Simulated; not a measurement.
# Li3B2: a trial structure relaxed

Aim: relax Li3B2 from this start, Mg3P2 type (Pn-3m, No. 224), and see where it ends.

Method: DFT PBE, scalar-relativistic, plane waves, PAW.

## 1. Starting point

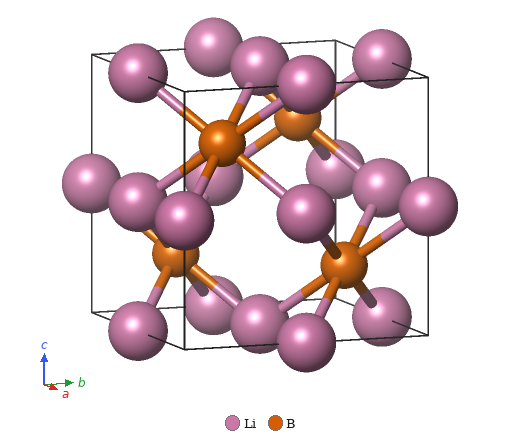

The starting structure, seen slightly off an axis (lithium pink, boron orange). Atoms on the faces are drawn again on the opposite ones.

Coordinates:

```
CELL_PARAMETERS angstrom
4.83643 0.00000 0.00000
0.00000 4.83643 0.00000
0.00000 0.00000 4.83643
ATOMIC_POSITIONS crystal
Li 0.00000 0.50000 0.50000
Li 0.00000 0.50000 0.00000
Li 0.50000 0.00000 0.50000
Li 0.00000 0.00000 0.50000
Li 0.50000 0.00000 0.00000
Li 0.50000 0.50000 0.00000
B 0.25000 0.25000 0.25000
B 0.25000 0.75000 0.75000
B 0.75000 0.75000 0.25000
B 0.75000 0.25000 0.75000
```

This is candidate A: Mg3P2 type (Pn-3m, No. 224).

## 2. Quick check of gap, pressure and forces (candidate A)

input.yaml reads:

```yaml
crystal:
  lattice:
    - [4.8364346385, 0.0, 0.0]
    - [0.0, 4.8364346385, 0.0]
    - [0.0, 0.0, 4.8364346385]
  atoms:
    - { symbol: Li, position: [0.0, 0.5, 0.5] }
    - { symbol: Li, position: [0.0, 0.5, 0.0] }
    - { symbol: Li, position: [0.5, 0.0, 0.5] }
    - { symbol: Li, position: [0.0, 0.0, 0.5] }
    - { symbol: Li, position: [0.5, 0.0, 0.0] }
    - { symbol: Li, position: [0.5, 0.5, 0.0] }
    - { symbol: B, position: [0.25, 0.25, 0.25] }
    - { symbol: B, position: [0.25, 0.75, 0.75] }
    - { symbol: B, position: [0.75, 0.75, 0.25] }
    - { symbol: B, position: [0.75, 0.25, 0.75] }
basis:
  ecutwfc: 420
kpoints:
  mp_grid: { grid: [4, 4, 4] }
hamiltonian:
  xc: pbe
scf:
  occupations: { method: gaussian, width: 0.1 }
  lower_state_search: "off"
output:
  forces: true
  stress: true
  eigenvalues: true
```

Command:

```console
$ dft run input.yaml --threads 1 --pin off --max-ram 2560MiB --backend cpu --events-out ev --progress --plain --runs-dir out
```

Output (excerpt; [...] marks lines left out):

```text
[...]
SCF converged after 6 iterations
Free energy (F): -1837.989907 eV
[...]
E sigma→0 (E₀):  -1837.976890 eV
Entropy (-TS):   -0.026035 eV (-2.603 meV/atom)
Fermi energy:    3.137453 eV
[...]
--- Forces (eV/Å), atoms counted from 1 ---
  atom   1  Li     0.00000000     0.00000000    -0.00000000
  atom   2  Li     0.00000000     0.00000000    -0.00000000
  atom   3  Li    -0.00000000     0.00000000     0.00000000
  atom   4  Li     0.00000000     0.00000000    -0.00000000
  atom   5  Li     0.00000000     0.00000000     0.00000000
  atom   6  Li     0.00000000     0.00000000    -0.00000000
  atom   7  B      0.00000000     0.00000000     0.00000000
  atom   8  B      0.00000000    -0.00000000    -0.00000000
[...]
--- Stress (GPa, compression-positive) ---
       14.682978       0.000000       0.000000
       -0.000000      14.682978       0.000000
        0.000000       0.000000      14.682978
  P = ⅓ Tr σ = 14.6830 GPa (146.830 kbar)
--- Band table (eV; the first three rows and the last of 10) ---
  k-point 0: bands = ["-41.4414", "-41.3954", "-41.3954", "-41.3181", "-41.3181", "-41.2862", "-4.4352", "-2.0751", "-2.0751", "-2.0751", "1.9182", "2.0588", "2.0588", "2.5454", "2.5454", "2.5454", "3.8165", "3.8165", "3.8165", "6.1895", "6.1895", "6.1895"]
[...]
```

It took 1.4 s on 1 thread of Intel Xeon 6975P-C (Granite Rapids), shared host; peak memory 0.37 GiB.

Read-out: pressure 14.7 GPa, largest force 0.00 eV/Å, gap on this mesh none (metal). With stress or forces this large, a rough relaxation on a coarse mesh goes ahead of the careful one.

## 3. A loose first relaxation (candidate A)

input.yaml, as its differences from that of step 2:

```diff
@@ -29 +29,6 @@
   eigenvalues: true
+relax:
+  adjacent_minimum: "off"
+  f_tol: 0.04
+  max_steps: 70
+  cell: { stress_tol: 0.4 }
```

Command:

```console
$ dft run input.yaml --threads 1 --pin off --max-ram 2560MiB --backend cpu --events-out ev --progress --plain --runs-dir out
```

Output:

```text
Warning: RAYON_NUM_THREADS=1 ignored (pool sized by the plan → 1); use --threads N
Engine: dft, x86_64-unknown-linux-gnu
Pseudopotentials: kind: paw
Pseudopotential: Li, paw, valence charge 3, recommended cutoff 420 eV (normal), Li.paw
Pseudopotential: B, paw, valence charge 3, recommended cutoff 420 eV (normal), B.paw
Functional definition: PBE
  parameter kappa = 0.804
  parameter beta = 0.06672455060314922
  exchange = pbe_x(kappa = kappa, mu = beta*pi^2/3)
  correlation = pbe_c(beta = beta)
Crystal: 10 atoms, lattice volume = 113.130 Å³
Basis set: ecut = 420 eV, 2205 PW (Γ), exchange–correlation on 72×72×72 points (8 copies of the dense FFT grid, shifted against one another)
Bands: 25, of which v1, the nominal top of the filled ones, is band 15 counted from 1 (14 counted from 0)
Symmetry: 48 space group operations
Space group: Pn-3m (ITA 224), of the structure as read, at distance tolerance 4.8e-5 Å
k-points: 10 of 64
Non-local potential: Li, projectors of the file, l = 0: 3, l = 1: 2, l = 2: 1
Non-local potential: B, projectors of the file, l = 0: 2, l = 1: 2, l = 2: 1
PAW form: soft (Blöchl's): semilocal exchange-correlation on the pseudo side does not see the compensation charge
PAW one-centre angular grid: Li, 110 points (default); XC on 64 Gauss nodes
PAW one-centre angular grid: B, 110 points (default); XC on 64 Gauss nodes
Initial density: superposition of atomic densities (neutral atoms: chi_scale 0, normalization atom), corrected by the library's trained network
Initial wavefunctions: pseudopotential atomic-orbital guess
Functional: x = pbe(κ = 0.804, μ = 0.2195149727645171), c = pbe(β = 0.06672455060314922)
SCF iter   1: F=—  HF=-1837.997403 eV  |F-HF|=—  |Δ(HF+E_count)|=         —  Δρ=6.36e-3  dr2=4.68e-2  ethr=1.77e-3  ⟨swp⟩=11.2  Hψ=1580  notcnv=0
preconditioner: auto → Resta (q_TF=auto, 2.187 Å⁻¹)  ε∞=6.4  [insulator: Δε(μ)=0.117 eV  Ē_g=6.384 eV  σ=0.100 eV  W_gap=0.54  n_scr=18 (ndim 8)  ℏωp=14.8 eV  f_vac=0.000  D(μ)=4.59/eV (n_scr^D=32)  ε∞_Penn≈6.4]
SCF iter   2: F=—  HF=-1837.991940 eV  |F-HF|=—  |Δ(HF+E_count)|=   5.46e-3  Δρ=3.60e-3  dr2=1.61e-2  ethr=1.56e-4  ⟨swp⟩=1.0  Hψ=330  notcnv=0
SCF iter   3: F=—  HF=-1837.989831 eV  |F-HF|=—  |Δ(HF+E_count)|=   2.11e-3  Δρ=3.87e-4  dr2=2.22e-4  ethr=5.38e-5  ⟨swp⟩=2.1  Hψ=287  notcnv=0
SCF iter   4: F=—  HF=-1837.989867 eV  |F-HF|=—  |Δ(HF+E_count)|=   3.61e-5  Δρ=8.08e-5  dr2=9.61e-6  ethr=7.39e-7  ⟨swp⟩=1.7  Hψ=250  notcnv=0
SCF iter   5: F=—  HF=-1837.989907 eV  |F-HF|=—  |Δ(HF+E_count)|=   4.01e-5  Δρ=1.07e-5  dr2=1.41e-7  ethr=3.20e-8  ⟨swp⟩=2.0  Hψ=372  notcnv=0
SCF iter   6: F=-1837.989907 eV  HF=-1837.989907 eV  |F-HF|=2.68e-9  |Δ(HF+E_count)|=   5.91e-8  Δρ=2.45e-6  dr2=4.78e-9  ethr=3.33e-10  ⟨swp⟩=8.5  Hψ=965  notcnv=0
SCF 1 converged in 6 iterations: F = -1837.989907 eV  dr2 = 4.78e-9
relax step   1: F+E_penalty+E_count = -1837.98990705 eV  Δ(F+E_penalty+E_count) = +0.000e0 eV  max|allowed force component| = 2.255e-18 eV/Å  Δτ_max = 0.0000 Å  P = +14.683 GPa  Ω = 113.130 Å³  (6 SCF iters, dr2 threshold 1.00e-7 eV, accepted)
Crystal: 10 atoms, lattice volume = 128.147 Å³
Basis set: ecut = 420 eV, 2517 PW (Γ), exchange–correlation on 72×72×72 points (8 copies of the dense FFT grid, shifted against one another)
Initial density: handed on by an earlier stage of this run
Initial wavefunctions: those handed on with the density
iter 1 solved again at ethr=1.57e-4 eV; its pass at ethr=3.10e-3 eV (dr2=4.70e-2 eV) is discarded
SCF iter   1: F=—  HF=-1838.975457 eV  |F-HF|=—  |Δ(HF+E_count)|=         —  Δρ=4.51e-3  dr2=4.70e-2  ethr=1.57e-4  ⟨swp⟩=1.1  Hψ=1467  notcnv=0
preconditioner: auto → Resta (q_TF=auto, 2.142 Å⁻¹)  ε∞=6.3  [insulator: Δε(μ)=0.108 eV  Ē_g=6.042 eV  σ=0.100 eV  W_gap=0.56  n_scr=18 (ndim 8)  ℏωp=13.9 eV  f_vac=0.000  D(μ)=5.25/eV (n_scr^D=32)  ε∞_Penn≈6.3]
SCF iter   2: F=—  HF=-1838.961531 eV  |F-HF|=—  |Δ(HF+E_count)|=   1.39e-2  Δρ=2.50e-3  dr2=1.61e-2  ethr=1.57e-4  ⟨swp⟩=1.0  Hψ=250  notcnv=0
SCF iter   3: F=—  HF=-1838.955686 eV  |F-HF|=—  |Δ(HF+E_count)|=   5.85e-3  Δρ=4.56e-4  dr2=2.80e-4  ethr=5.36e-5  ⟨swp⟩=2.0  Hψ=328  notcnv=0
SCF iter   4: F=—  HF=-1838.955816 eV  |F-HF|=—  |Δ(HF+E_count)|=   1.30e-4  Δρ=5.88e-5  dr2=5.02e-6  ethr=9.32e-7  ⟨swp⟩=2.9  Hψ=398  notcnv=0
iter 5 did not close the SCF: its close was put off for the readings that it lacked (scf_convergence_deferred on its scf_iter line)
SCF iter   5: F=-1838.955819 eV  HF=-1838.955818 eV  |F-HF|=3.47e-7  |Δ(HF+E_count)|=   2.76e-6  Δρ=1.73e-5  dr2=3.05e-7  ethr=1.67e-8  ⟨swp⟩=2.0  Hψ=394  notcnv=0
SCF iter   6: F=-1838.955819 eV  HF=-1838.955819 eV  |F-HF|=2.52e-8  |Δ(HF+E_count)|=   3.69e-7  Δρ=4.34e-6  dr2=2.04e-8  ethr=1.02e-9  ⟨swp⟩=2.7  Hψ=820  notcnv=0
SCF 2 converged in 6 iterations: F = -1838.955819 eV  dr2 = 2.04e-8
relax step   2: F+E_penalty+E_count = -1838.95581872 eV  Δ(F+E_penalty+E_count) = -9.659e-1 eV  max|allowed force component| = 1.365e-17 eV/Å  Δτ_max = 0.0000 Å  P = +6.711 GPa  Ω = 128.147 Å³  energy of the carried Pulay correction = -5.668e-3 eV  (6 SCF iters, dr2 threshold 1.00e-6 eV, accepted)
Crystal: 10 atoms, lattice volume = 144.212 Å³
Basis set: ecut = 420 eV, 2801 PW (Γ), exchange–correlation on 72×72×72 points (8 copies of the dense FFT grid, shifted against one another)
iter 1 solved again at ethr=1.21e-4 eV; its pass at ethr=3.10e-3 eV (dr2=3.63e-2 eV) is discarded
SCF iter   1: F=—  HF=-1839.357106 eV  |F-HF|=—  |Δ(HF+E_count)|=         —  Δρ=3.56e-3  dr2=3.64e-2  ethr=1.21e-4  ⟨swp⟩=1.5  Hψ=1574  notcnv=0
preconditioner: auto → Kerker (q_TF=auto, 2.100 Å⁻¹)  [metal: Δε(μ)=0.076 eV  Ē_g=5.742 eV  σ=0.100 eV  W_gap=0.37  n_scr=26 (ndim 8)  ℏωp=13.1 eV  f_vac=0.000  D(μ)=6.76/eV (n_scr^D=56)]
SCF iter   2: F=—  HF=-1839.346774 eV  |F-HF|=—  |Δ(HF+E_count)|=   1.03e-2  Δρ=2.16e-3  dr2=1.53e-2  ethr=1.21e-4  ⟨swp⟩=1.0  Hψ=250  notcnv=0
SCF iter   3: F=—  HF=-1839.341559 eV  |F-HF|=—  |Δ(HF+E_count)|=   5.22e-3  Δρ=5.11e-4  dr2=5.22e-4  ethr=5.09e-5  ⟨swp⟩=2.3  Hψ=334  notcnv=0
SCF iter   4: F=—  HF=-1839.341729 eV  |F-HF|=—  |Δ(HF+E_count)|=   1.70e-4  Δρ=1.14e-4  dr2=2.41e-5  ethr=1.74e-6  ⟨swp⟩=2.0  Hψ=390  notcnv=0
SCF iter   5: F=—  HF=-1839.341720 eV  |F-HF|=—  |Δ(HF+E_count)|=   8.71e-6  Δρ=5.18e-5  dr2=3.97e-6  ethr=8.05e-8  ⟨swp⟩=2.2  Hψ=397  notcnv=0
SCF iter   6: F=-1839.341723 eV  HF=-1839.341723 eV  |F-HF|=5.39e-8  |Δ(HF+E_count)|=   2.73e-6  Δρ=1.07e-5  dr2=1.26e-7  ethr=3.33e-9  ⟨swp⟩=6.2  Hψ=1122  notcnv=0
SCF 3 converged in 6 iterations: F = -1839.341723 eV  dr2 = 1.26e-7
relax step   3: F+E_penalty+E_count = -1839.34172290 eV  Δ(F+E_penalty+E_count) = -3.859e-1 eV  max|allowed force component| = 6.910e-18 eV/Å  Δτ_max = 0.0000 Å  P = +1.516 GPa  Ω = 144.212 Å³  energy of the carried Pulay correction = -1.101e-2 eV  (6 SCF iters, dr2 threshold 1.00e-6 eV, accepted)
[... 12 lines left out ...]
relax step   4: F+E_penalty+E_count = -1839.36957176 eV  Δ(F+E_penalty+E_count) = -2.785e-2 eV  max|allowed force component| = 9.310e-18 eV/Å  Δτ_max = 0.0000 Å  P = +0.246 GPa  Ω = 149.685 Å³  energy of the carried Pulay correction = -1.268e-2 eV  (6 SCF iters, dr2 threshold 1.00e-6 eV, accepted)
[... 11 lines left out ...]
relax step   5: F+E_penalty+E_count = -1839.40298829 eV  Δ(F+E_penalty+E_count) = -3.342e-2 eV  max|allowed force component| = 9.714e-18 eV/Å  Δτ_max = 0.0000 Å  P = +0.455 GPa  Ω = 149.685 Å³  stress off target by 4.55e-1 GPa  SCF on the basis re-selected at this cell (its energy is not comparable with the rows above)  (6 SCF iters)
[... 13 lines left out ...]
relax step   6: F+E_penalty+E_count = -1839.40570848 eV  Δ(F+E_penalty+E_count) = -2.720e-3 eV  max|allowed force component| = 1.041e-17 eV/Å  Δτ_max = 0.0000 Å  P = +0.026 GPa  Ω = 151.832 Å³  energy of the carried Pulay correction = -4.777e-4 eV  (6 SCF iters, dr2 threshold 5.19e-7 eV, accepted)
iter 1 solved again at ethr=1.60e-8 eV; its pass at ethr=3.10e-3 eV (dr2=4.81e-6 eV) is discarded
SCF iter   1: F=—  HF=-1839.406119 eV  |F-HF|=—  |Δ(HF+E_count)|=         —  Δρ=1.01e-5  dr2=1.74e-8  ethr=1.60e-8  ⟨swp⟩=2.6  Hψ=2014  notcnv=0
preconditioner: auto → Resta (q_TF=auto, 2.082 Å⁻¹)  ε∞=6.2  [insulator: Δε(μ)=0.136 eV  Ē_g=5.628 eV  σ=0.100 eV  W_gap=0.61  n_scr=26 (ndim 8)  ℏωp=12.8 eV  f_vac=0.000  D(μ)=8.19/eV (n_scr^D=80)  ε∞_Penn≈6.2]
iter 2 did not close the SCF: its close was put off for the readings that it lacked (scf_convergence_deferred on its scf_iter line)
SCF iter   2: F=-1839.406185 eV  HF=-1839.406185 eV  |F-HF|=1.46e-7  |Δ(HF+E_count)|=   6.61e-5  Δρ=5.54e-6  dr2=4.71e-9  ethr=5.80e-11  ⟨swp⟩=2.0  Hψ=409  notcnv=0
iter 3 did not close the SCF: its close was put off for the readings that it lacked (scf_convergence_deferred on its scf_iter line)
SCF iter   3: F=-1839.406185 eV  HF=-1839.406185 eV  |F-HF|=2.11e-9  |Δ(HF+E_count)|=   1.47e-7  Δρ=7.55e-7  dr2=1.89e-10  ethr=1.57e-11  ⟨swp⟩=2.0  Hψ=347  notcnv=0
iter 4 did not close the SCF: its close was put off for the readings that it lacked (scf_convergence_deferred on its scf_iter line)
SCF iter   4: F=-1839.406185 eV  HF=-1839.406185 eV  |F-HF|=3.34e-11  |Δ(HF+E_count)|=   2.16e-9  Δρ=1.27e-7  dr2=1.15e-11  ethr=1.00e-12  ⟨swp⟩=2.0  Hψ=343  notcnv=0
iter 5 did not close the SCF: its close was put off for the readings that it lacked (scf_convergence_deferred on its scf_iter line)
SCF iter   5: F=-1839.406185 eV  HF=-1839.406185 eV  |F-HF|=9.09e-13  |Δ(HF+E_count)|=  3.71e-11  Δρ=1.75e-8  dr2=4.25e-13  ethr=1.00e-12  ⟨swp⟩=1.0  Hψ=250  notcnv=0
SCF iter   6: F=-1839.406185 eV  HF=-1839.406185 eV  |F-HF|=2.27e-13  |Δ(HF+E_count)|=  4.55e-13  Δρ=4.97e-9  dr2=3.33e-14  ethr=1.00e-12  ⟨swp⟩=2.2  Hψ=633  notcnv=0
SCF 7 converged in 6 iterations: F = -1839.406185 eV  dr2 = 3.33e-14
relax step   7: F+E_penalty+E_count = -1839.40618549 eV  Δ(F+E_penalty+E_count) = -4.770e-4 eV  max|allowed force component| = 9.541e-18 eV/Å  Δτ_max = 0.0000 Å  P = +0.027 GPa  Ω = 151.832 Å³  stress off target by 2.73e-2 GPa  SCF on the basis re-selected at this cell (its energy is not comparable with the rows above)  (6 SCF iters)
basis re-selected at this cell: Δ(F+E_penalty+E_count) = -4.770e-4 eV, ΔP = +0.001 GPa vs the last step (what re-selecting the basis moved, of the pressure what is left beyond the Pulay correction that the steps carried, after the strain that the cell walked since its last selection, with what the two solves' SCF thresholds leave and, on support functions, any second-order correction that the steps lacked; it is no measure of the basis error at this ecutwfc). This SCF's stress stands 2.73e-2 GPa from its target on what of the cell is left free (relax.cell.stress_tol is 4.00e-1 GPa) and its largest allowed force component is 9.54e-18 eV/Å (relax.f_tol is 4.00e-2 eV/Å): within both
SCF converged after 6 iterations
Free energy (F): -1839.406185 eV
Harris-Foulkes:  -1839.406185 eV  (|F-HF|=2.27e-13)
Internal energy: -1839.365247 eV  (E = F + TS)
E sigma→0 (E₀):  -1839.385716 eV
Entropy (-TS):   -0.040939 eV (-4.094 meV/atom)
Fermi energy:    1.528824 eV
--- Per-component energies (eV) ---
  E_band       = -547.166979
  E_kinetic    = 283.356322
  E_local      = -935.551411  (includes V_loc(G=0)·N_el)
  E_nonlocal   = -138.645228
  E_hartree    = 271.755637
  E_xc         = -176.438418
  E_vxc        = -213.666021  (∫ρ·V_xc dr)
  E_paw        = -440.092322  (= ΣΔE_a)
  E_vpaw       = -86.172027  (= ΣTr[D̂ρ^β])
  E_aug_tail   = 0.000115  (compensation charges beyond the density's cutoff)
  E_ewald      = -703.749941
  E_smearing   = -0.040939  (= −TS)
  E_closure    = 0.000000  (closes the sum)
  Σ components = -1839.406185   (vs F -1839.406185, Δ=0.00e0)
--- Forces (eV/Å), atoms counted from 1 ---
  atom   1  Li     0.00000000     0.00000000    -0.00000000
  atom   2  Li    -0.00000000    -0.00000000     0.00000000
  atom   3  Li     0.00000000     0.00000000    -0.00000000
  atom   4  Li    -0.00000000    -0.00000000     0.00000000
  atom   5  Li    -0.00000000    -0.00000000     0.00000000
  atom   6  Li     0.00000000     0.00000000    -0.00000000
  atom   7  B     -0.00000000     0.00000000    -0.00000000
  atom   8  B      0.00000000    -0.00000000     0.00000000
  atom   9  B     -0.00000000    -0.00000000    -0.00000000
  atom  10  B      0.00000000     0.00000000     0.00000000
  max |Σ_I F_I| component: 2.89e-18 eV/Å
--- Stress (GPa, compression-positive) ---
        0.027325       0.000000      -0.000000
        0.000000       0.027325       0.000000
       -0.000000       0.000000       0.027325
  P = ⅓ Tr σ = 0.0273 GPa (0.273 kbar)
--- Band table (eV; the first three rows and the last of 10) ---
  k-point 0: bands = ["-43.4439", "-43.4278", "-43.4278", "-43.3994", "-43.3994", "-43.3869", "-5.3776", "-3.5501", "-3.5501", "-3.5501", "0.3994", "0.3994", "0.7365", "1.1581", "1.1581", "1.1581", "2.1712", "2.1712", "2.1712", "3.9005", "3.9005", "3.9005", "5.6851", "5.6851", "5.6851"]
  k-point 1: bands = ["-43.4409", "-43.4296", "-43.4237", "-43.4036", "-43.3981", "-43.3893", "-5.1884", "-3.9483", "-3.4953", "-3.4953", "0.4966", "0.7001", "0.9931", "0.9931", "1.0301", "1.1516", "1.8525", "2.0955", "2.0955", "3.3349", "3.4953", "3.4953", "6.2373", "6.6977", "6.6977"]
  k-point 2: bands = ["-43.4346", "-43.4346", "-43.4136", "-43.4136", "-43.3944", "-43.3944", "-4.6573", "-4.6573", "-3.4369", "-3.4369", "0.7483", "0.7483", "0.7564", "0.7564", "1.2291", "1.2291", "2.2171", "2.2171", "2.3237", "2.3237", "2.9681", "2.9681", "7.7359", "7.7359", "8.0707"]
  k-point 9: bands = ["-43.4142", "-43.4142", "-43.4142", "-43.4142", "-43.4142", "-43.4142", "-3.9593", "-3.9158", "-3.9158", "-3.9158", "-0.6955", "-0.6955", "-0.6955", "-0.5686", "2.6898", "2.6898", "2.6898", "2.8568", "2.8568", "3.7242", "3.7242", "3.7242", "8.6914", "8.6914", "8.6914"]
--- Relaxed structure (5 steps of the walk, 5 accepted, 2 SCFs on fresh bases) ---
  F+E_penalty+E_count = -1839.40618549 eV   max|allowed force component| = 9.541e-18 eV/Å   (the final SCF, on the basis selected at the relaxed cell)
  cell:  # Å, volume = 151.8318 Å³
    - [5.334833693541351, -3.0493890786131254e-34, 1.4765462906968807e-33]
    - [-1.8456828633711008e-33, 5.334833693541351, 2.5679065925163143e-34]
    - [4.493836536903551e-34, 2.5679065925163143e-34, 5.334833693541351]
  atoms:
    - { symbol: Li, position: [-2.27261970536824e-35, 0.5, 0.5] }
    - { symbol: Li, position: [1.0458198896729179e-35, 0.5, -2.552581652270563e-35] }
    - { symbol: Li, position: [0.5, -8.389430101213424e-36, 0.5] }
    - { symbol: Li, position: [8.591576624518529e-36, 1.6084061912215115e-35, 0.5] }
    - { symbol: Li, position: [0.5, -1.9174358785097185e-35, 2.508038730167202e-35] }
    - { symbol: Li, position: [0.5, 0.5, 1.9209033886333957e-37] }
    - { symbol: B, position: [0.25, 0.25, 0.25] }
    - { symbol: B, position: [0.25, 0.7500000000000002, 0.7500000000000002] }
    - { symbol: B, position: [0.7500000000000002, 0.7500000000000002, 0.25] }
    - { symbol: B, position: [0.7500000000000002, 0.25, 0.7500000000000002] }
```

It took 15 s on 1 thread of Intel Xeon 6975P-C (Granite Rapids), shared host; peak memory 0.39 GiB.

The steps of the relaxation:

```
step  E - E(step 1) (eV/cell)  largest force component (eV/Å)  pressure (GPa)  volume (Å³)
   1                   0.0000                          0.0000           14.68       113.13
   2                  -0.9659                          0.0000            6.71       128.15
   3                  -1.3518                          0.0000            1.52       144.21
   4                  -1.3797                          0.0000            0.25       149.68
   5                  -1.4131                          0.0000            0.46       149.68
   6                  -1.4158                          0.0000            0.03       151.83
   7                  -1.4163                          0.0000            0.03       151.83
```

Step 1 is the start. Steps 5, 7 each repeat the geometry before them on a plane-wave basis chosen anew, so the energy can jump there without any move.

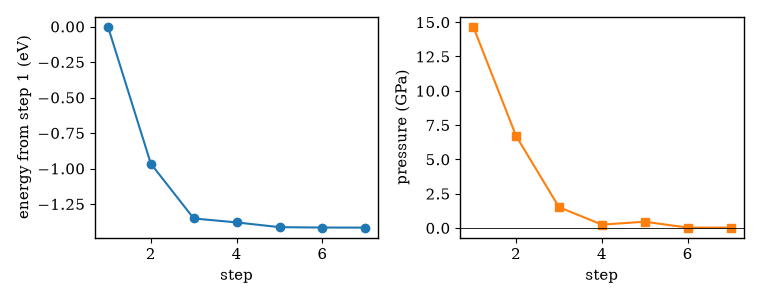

Energy and pressure along the relaxation.

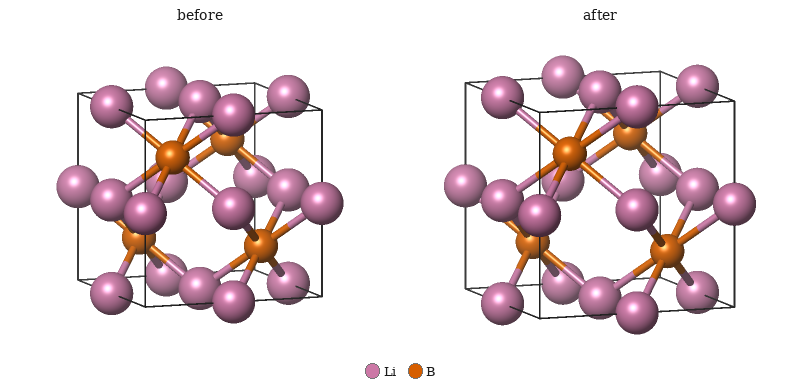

Before and after, at one scale.

|  | before | after | change |
| --- | --- | --- | --- |
| a (Å) | 4.836 | 5.335 | +10.3 % |
| b (Å) | 4.836 | 5.335 | +10.3 % |
| c (Å) | 4.836 | 5.335 | +10.3 % |
| volume (Å³/atom) | 11.31 | 15.18 | +34.2 % |
| shortest distance (Å) | 2.094 | 2.310 | +10.3 % |
| space group (0.01 Å) | Pn-3m | Pn-3m | same |

The run keeps the 48 symmetry operations of the start, so it could not have lowered the symmetry.

[end of part 1 of 2]
